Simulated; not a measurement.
A series of calculations on CH5BS

**1. Relaxation**

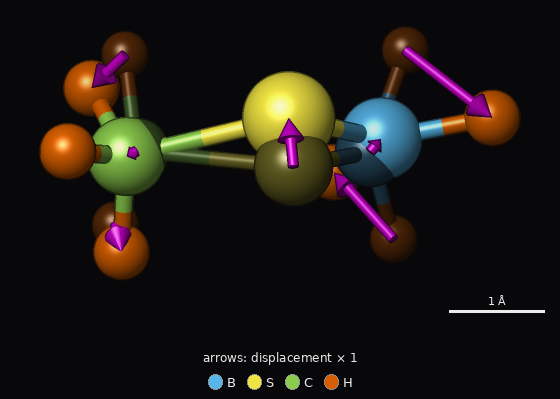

A relaxation of CH5BS. The starting structure is drawn faded, the final one solid; purple arrows show the displacements, at their true length. The two geometries are superimposed by the best rigid fit.

Style: ball-and-stick. Shown at a tilt.

The run was meant to prepare an end point of a later path (torsion) calculation, from a guessed geometry; whether the relaxed structure still is that end point isn't judged here.

Method: RHF/def2-SVP.

Input file:
```yaml
crystal:
  periodic: [false, false, false]
  atoms:
    - { symbol: B, position_ang: [-0.8531, 0.8206, -0.8732] }
    - { symbol: S, position_ang: [0.8501, 0.177, -0.9667] }
    - { symbol: C, position_ang: [0.7009, -0.6752, 0.6213] }
    - { symbol: H, position_ang: [-1.7263, 0.251, -1.3315] }
    - { symbol: H, position_ang: [-1.101, 1.9068, -0.3978] }
    - { symbol: H, position_ang: [0.5409, 0.0696, 1.4477] }
    - { symbol: H, position_ang: [1.7207, -1.1907, 0.8442] }
    - { symbol: H, position_ang: [-0.04, -1.4163, 0.6002] }
basis:
  gaussian: { orbitals: def2-SVP }
hamiltonian:
  xc: hf
relax:
  f_tol: 0.015
  max_steps: 40
```

Launched with:
```bash
dft run input.yaml --threads 1 --pin off --max-ram 2048MiB --backend cpu --events-out ev --progress --plain --runs-dir out
```

What happened in the run?

After 27 accepted moves (32 points after the start) the energy has fallen by 25.9 kcal/mol. The largest force component goes from 3.3 to 0.01 eV/Å. The line search rejected the trial steps at points 1, 11, 17, 24, 31 of the run, counted from 0. The forces were under the threshold at step 14 (counted from 0), but the run went on from there. The largest move after the best rigid fit is that of H5, 1.26 Å. Largest moves by element: H 1.26 Å, S 0.55 Å, B 0.18 Å, C 0.12 Å. Near-neighbour distances that change, for instance: C3–H7 1.164 → 1.088 Å, B1–H4 1.139 → 1.197 Å, B1–S2 1.823 → 1.776 Å, C3–H8 1.048 → 1.087 Å. Bond angles that change, for instance: B1–S2–C3 92.5° → 105.2°, H4–B1–H5 116.7° → 122.2°, S2–B1–H5 121.9° → 116.5°. Among other motions, groups turn about B1–S2 by about 90°. The run took 53 s on 1 thread of Intel(R) Xeon(R) Processor @ 2.70GHz, with other jobs on the host, peak memory 0.14 GiB.

**2. Relaxation**

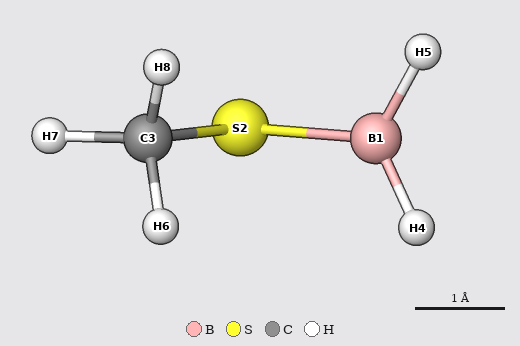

This is the input geometry for a relaxation of CH5BS. The picture is a ball-and-stick view, seen face on.

The run was meant to prepare an end point of a later path (torsion) calculation, from a guessed geometry; whether the relaxed structure still is that end point isn't judged here.

These are results of RHF/def2-SVP, not measurements.

The input:
```yaml
crystal:
  periodic: [false, false, false]
  atoms:
    - { symbol: B, position_ang: [-0.8531, 0.8206, -0.8732] }
    - { symbol: S, position_ang: [0.8501, 0.177, -0.9667] }
    - { symbol: C, position_ang: [1.1488, 0.97271, -2.56291] }
    - { symbol: H, position_ang: [-1.7263, 0.251, -1.3315] }
    - { symbol: H, position_ang: [-1.101, 1.9068, -0.3978] }
    - { symbol: H, position_ang: [0.45908, 0.549, -3.34266] }
    - { symbol: H, position_ang: [2.22772, 0.69515, -2.90102] }
    - { symbol: H, position_ang: [1.0873, 2.01701, -2.49776] }
basis:
  gaussian: { orbitals: def2-SVP }
hamiltonian:
  xc: hf
relax:
  f_tol: 0.015
  max_steps: 40
```

Launched with:
```bash
dft run input.yaml --threads 1 --pin off --max-ram 2048MiB --backend cpu --events-out ev --progress --plain --runs-dir out
```

> Predict the outcome.

The largest move after the best rigid fit is that of H4, 1.30 Å. Largest moves by element: H 1.30 Å, S 0.52 Å, B 0.16 Å, C 0.14 Å. Among the contacts that change: C3–H7 1.164 → 1.088 Å, B1–H4 1.139 → 1.196 Å, B1–S2 1.823 → 1.776 Å, C3–H8 1.048 → 1.087 Å. Among the angles between lasting bonds that change: B1–S2–C3 92.5° → 105.1°, H4–B1–H5 116.7° → 122.1°, S2–B1–H4 121.3° → 116.6°. Among other motions, groups turn about B1–S2 by about 90°. Over 31 accepted moves (37 points after the start) the energy falls by 25.6 kcal/mol. Largest force component: 2.6 eV/Å at the start, 0.01 eV/Å at the end. The line search rejected the trial steps at points 2, 11, 18, 23, 29, 35 of the run, counted from 0. The forces were under the threshold at step 30 (counted from 0), but the run went on from there.

Final geometry:

```xyz
8

B    -0.9906    0.7391   -0.8814
S     0.5448   -0.0372   -1.3234
C     1.2636    1.0322   -2.6124
H    -1.6406    0.1962   -0.0374
H    -1.3483    1.7537   -1.4059
H     0.6154    1.0704   -3.4844
H     2.2192    0.5986   -2.8990
H     1.4291    2.0362   -2.2296
```

After the run, drawn alike:

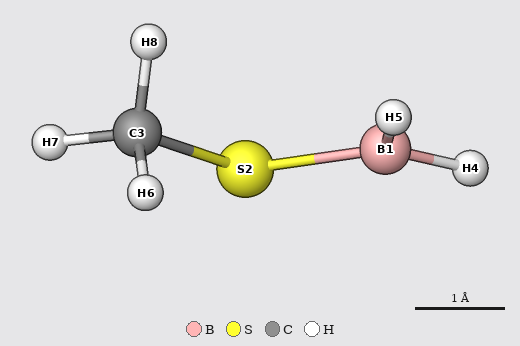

**3. Path**

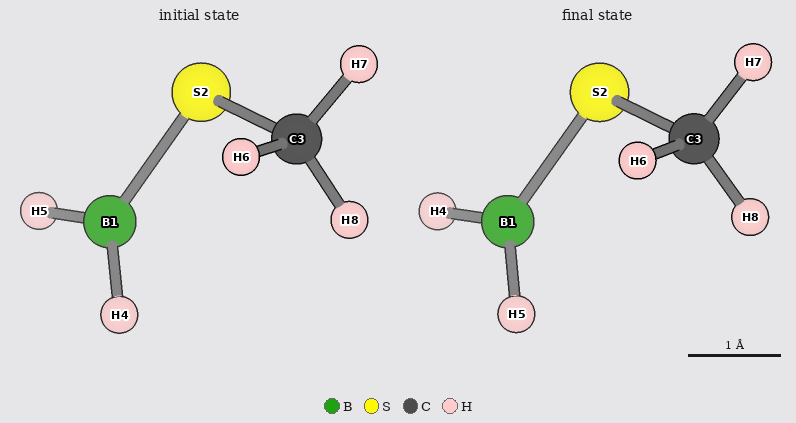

The two relaxed end points of a path for CH5BS. The picture is a ball-and-stick view, seen from a free direction.

These are results of RHF/def2-SVP, not measurements.

Run with 7 movable images; climbing image; force threshold 0.05 eV/Å; iteration limit 60.

Start:
```xyz
8

B    -0.8941    1.0229   -0.8314
S     0.8073    0.6078   -0.5331
C     0.7595   -0.7980    0.6253
H    -1.7841    0.4132   -0.3126
H    -1.0976    1.9373   -1.5736
H     0.3400   -0.4922    1.5809
H     1.7841   -1.1307    0.7774
H     0.1772   -1.6175    0.2113
```

End:
```xyz
8

B    -0.8937    1.0211   -0.8325
S     0.8056    0.5700   -0.5787
C     0.7589   -0.7983    0.6243
H    -1.1006    1.9158   -1.5981
H    -1.7798    0.4529   -0.2629
H     0.3300   -0.4662    1.5665
H     1.7850   -1.1172    0.7941
H     0.1867   -1.6352    0.2315
```

**What barrier does the band find between them, and by what path?**

The two ends have the same energy, and the highest point, image 5, lies 0.86 eV above the start. The motion is a rotation about the B1–S2 bond by about 180°. No bond forms or breaks between the ends. Among the angles between lasting bonds that change up to the highest image: B1–S2–C3 105.2° → 96.8°, S2–C3–H6 110.6° → 106.0°. The band is converged.

Energies of the converged images:

| image | path (Å) | E (eV) |
| --- | --- | --- |
| 0 | 0.00 | 0.000 |
| 1 | 0.97 | 0.004 |
| 2 | 1.93 | 0.003 |
| 3 | 2.90 | 0.000 |
| 4 | 3.87 | 0.376 |
| 5 | 4.84 | 0.865 |
| 6 | 5.98 | 0.247 |
| 7 | 7.12 | 0.005 |
| 8 | 8.26 | 0.000 |

The geometry at the top of the path:

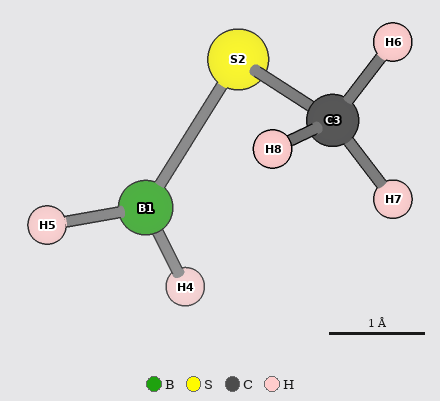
